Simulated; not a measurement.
## Electronic structure of CH$_{6}$O$_{2}$Si$_{2}$ in real space

The calculation's input:

```
crystal:
  periodic: [false, false, false]
  atoms:
    - { symbol: C, position_ang: [0.657, 1.0317, 0.1731] }
    - { symbol: O, position_ang: [-0.6801, 0.9831, 0.8385] }
    - { symbol: Si, position_ang: [-1.5033, -0.4844, 0.5772] }
    - { symbol: O, position_ang: [-0.3338, -1.3415, -0.417] }
    - { symbol: Si, position_ang: [1.0201, -0.5269, -0.8385] }
    - { symbol: H, position_ang: [1.378, 1.2737, 0.9175] }
    - { symbol: H, position_ang: [0.5992, 1.9372, -0.5138] }
    - { symbol: H, position_ang: [-1.5947, -1.1791, 1.8726] }
    - { symbol: H, position_ang: [-2.7474, -0.2396, -0.072] }
    - { symbol: H, position_ang: [1.0778, -0.2817, -2.2619] }
    - { symbol: H, position_ang: [2.1925, -1.2297, -0.2551] }
basis:
  gaussian: { orbitals: def2-SVP }
hamiltonian:
  xc: pbe0
relax:
  f_tol: 0.02
  max_steps: 50
output:
  orbitals: {}
```

Command:

```sh
dft run input.yaml --threads 2 --pin off --max-ram 3072MiB --backend cpu --events-out ev --progress --plain --runs-dir out
```

The fields are those of the relaxed geometry.

Method: RKS PBE0/def2-SVP.

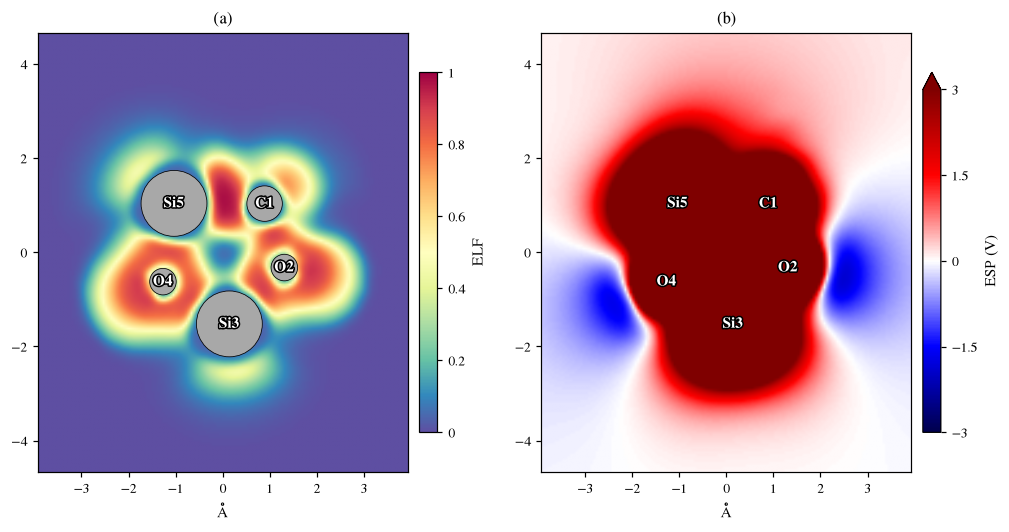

Figure 1. (a) electron localisation function; (b) molecular electrostatic potential on the plane of atoms Si3, O4 and Si5. Grey discs cover the atomic cores in the ELF map.

What does the map show?

Answer. Atoms in the plane: C, O and Si.
C–O (1.42 Å): the ELF peaks at about 0.90 between the atoms (a polar covalent bond).
Si–O (1.67 Å): the ELF peaks at about 0.90 between the atoms: a polar covalent bond.
C–Si (1.92 Å): the ELF peaks at about 1 between the atoms, as expected for a shared electron pair.
The ELF also peaks beside O4 and O2, away from the bonds: lone-pair regions.
In this plane, outside the dense part of the molecule, the potential is most negative (−1.9 V) near O2.

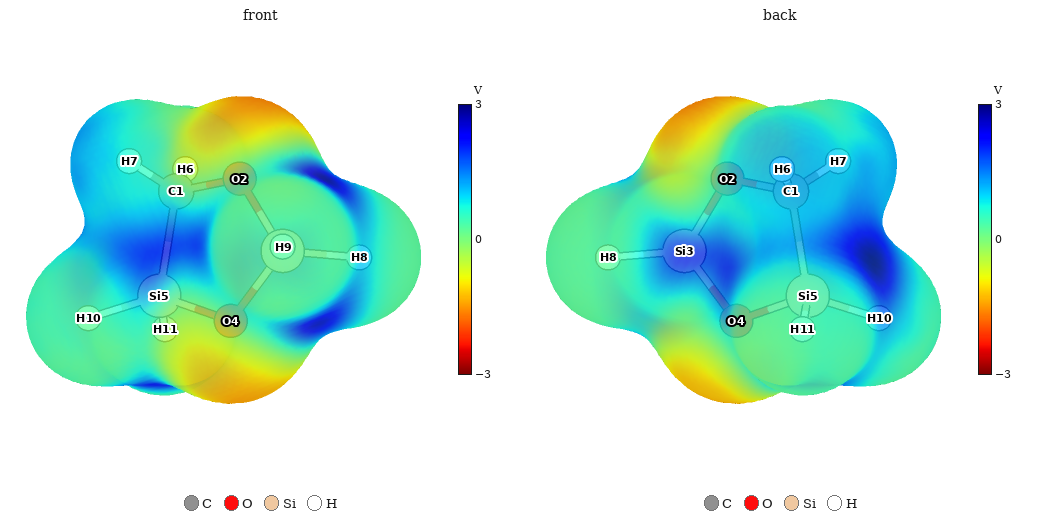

Figure 2. The molecular electrostatic potential painted on the density surface at 0.004 e/bohr³, seen from the front and from behind; the colour scale runs from red (negative) to blue (positive).

Describe the electrostatic potential map.

Answer. The most negative region (about −1.6 V, or −37 kcal/mol for a unit charge) lies over O2, the most positive (about +2.7 V, or +62 kcal/mol for a unit charge) over Si3 and Si5. O2 is a likely acceptor of a hydrogen bond.

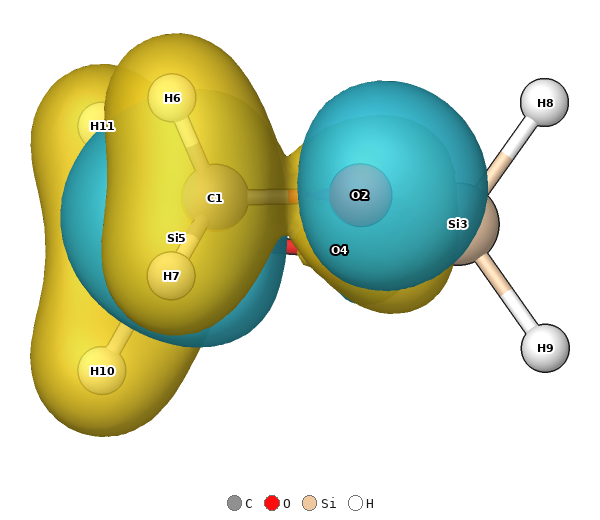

Figure 3. The HOMO−1 at ±0.08 Å⁻³ᐟ² (yellow and cyan are the two phases), seen from one side.

What is the character of this orbital?

Answer. By Hirshfeld shares it lies mainly on O2 (about 30 %), C1 (about 25 %) and Si5 (about 20 %). Its energy is −8.26 eV.

Time and hardware: the PBE0/def2-SVP relaxation behind this (11 atoms in its input) took 33 s on 2 threads of Arm Neoverse N1, with a peak memory of 0.25 GiB. The host was shared, so the time is rough. The program was a development build.
